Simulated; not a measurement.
ZrSe$_{2}$ (slab)

The calculation's input:

```
crystal:
  lattice:
    - [3.7546338343, 0.0, 0.0]
    - [-1.8773169171, 3.2516082824, 0.0]
    - [0.0, 0.0, 23.8752120496]
  atoms:
    - { symbol: Zr, position: [0.0, 0.0, 0.2552355556] }
    - { symbol: Se, position: [0.3333333333, 0.6666666667, 0.3219911098] }
    - { symbol: Se, position: [0.6666666667, 0.3333333333, 0.1884800014] }
    - { symbol: Zr, position: [0.5555555556, -0.5555555556, 0.5177507539] }
    - { symbol: Se, position: [0.8888888889, 0.1111111111, 0.5845063081] }
    - { symbol: Se, position: [1.2222222222, -0.2222222222, 0.4509951996] }
basis:
  ecutwfc: 420
kpoints:
  mp_grid: { grid: [9, 9, 1] }
hamiltonian:
  xc: pbe
  pseudopotentials: { kind: paw, paw: { folder: soft_1 } }
  dispersion: d3bj
scf:
  occupations: { method: gaussian, width: 0.05 }
output:
  forces: true
  eigenvalues: true
  write_density: true
  write_potential: true
  elf: true
  volumetric_format: npy
efield:
  axis: 3
  dipole_correction: true
  ramp_width: 0.04
```

Launched as:

```sh
dft run input.yaml --threads 2 --pin off --max-ram 6144MiB --backend cpu --events-out ev --progress --plain --runs-dir out
```

A point of a scan over the structure, not its minimum; PAW files of the earlier set (soft_1).

The calculation used DFT PBE+D3(BJ), scalar-relativistic, plane waves, PAW.

In a PAW calculation such maps are meaningful between the atoms, not at the nuclei.

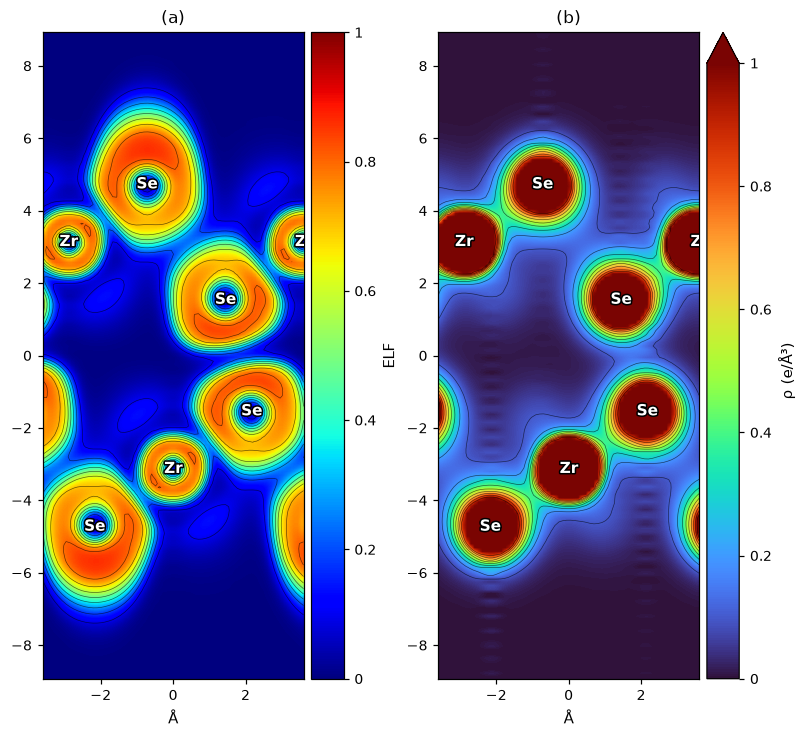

Figure 1. (a) electron localisation function; (b) valence pseudo-density on the (110) plane of the calculation cell, a cut from vacuum to vacuum.

> Read the bonding off the picture.

The section cuts through Zr and Se sites. Zr–Se (2.69 Å): the density is about 0.39 e/Å³ at the midpoint; the ELF is about 0.45 at the midpoint. The density dies away to nearly zero in the vacuum. The features right at Zr lie inside the PAW spheres, where the map follows smoothed inner orbitals and isn't to be read closely.

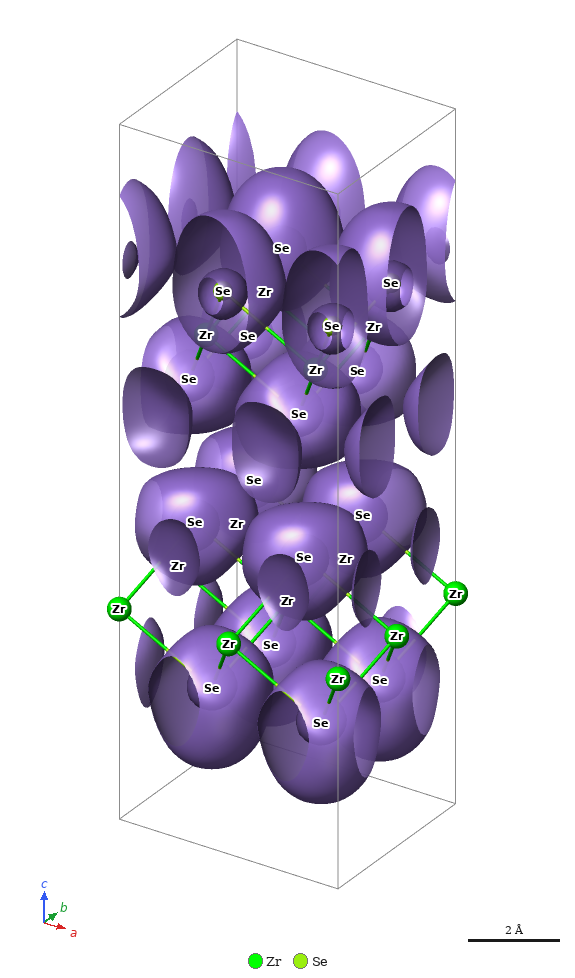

Figure 2. Isosurface of the electron localisation function at 0.6 (purple), seen slightly off an axis. Core shells and regions of very low density are left out. Sticks mark near contacts.

> What do the ELF domains correspond to?

The ELF exceeds this value in four regions wrapped around Se (the valence shell of each), counted in one cell of 6 atoms. Counts are for one cell; the picture repeats the cell along the surface.

The PBE+D3(BJ) single point behind this (6 atoms in its input) took 7.6 s (wall time) on 2 threads of AMD EPYC 9R45 (Zen 5), with a peak memory of 0.73 GiB. The host was shared with other jobs. The program was a development build.
